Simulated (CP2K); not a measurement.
# Aminoethylene: bond lengths and angles

Aminoethylene (C₂H₅N), its geometry optimised with PBE in CP2K. Hydrogen atoms carry no label.

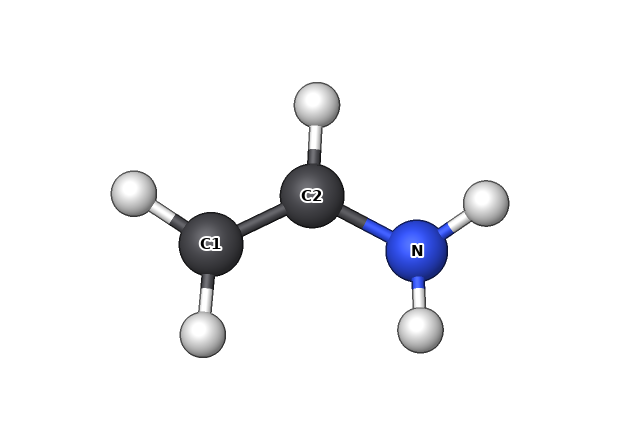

Among the bonds without hydrogen the shortest is a C–C bond with 1.345 Å, the longest a C–N bond with 1.394 Å.

| bond | length (Å) |
| --- | --- |
| C1–C2 | 1.345 |
| C2–N | 1.394 |

| angle | degrees |
| --- | --- |
| C1–C2–N | 126.7 |

Run time: 2.5 min on 2 threads of Arm Neoverse V2, shared host (CP2K, relaxation, PBE, C2H5N, 8 atoms, basis TZV2P-MOLOPT).
